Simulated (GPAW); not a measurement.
# Deformation density of Al

Al (space group Fm3̄m, No. 225), with a = 4.050 Å. The map shows the electron density less that of free, spherical, neutral atoms set at the same places, in a plane through an Al atom and its nearest neighbour. It comes from a density by PBE in GPAW (a 700 eV cutoff and 17 × 17 × 17 k-points). Red marks more electrons than in the free atoms, blue fewer; grey discs hide the 0.65 Å about each nucleus in or near the plane.

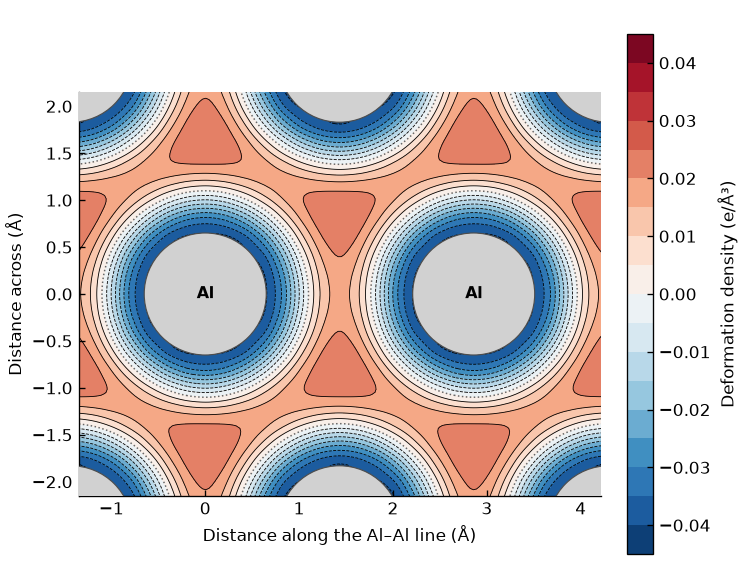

The two atoms are 2.86 Å apart, and the deformation density between them is highest about halfway, at 0.019 e/Å³. There is no strong ridge between the nuclei, as is usual for metals, whose bonding electrons are spread over the whole crystal.

Values given without a source come from calculations.

Measured cost: 6.3 s on 4 MPI ranks of Arm Neoverse V1, shared host (GPAW, SCF and density, PBE, Al, 1 atom, k-mesh 17×17×17, cutoff 700 eV).
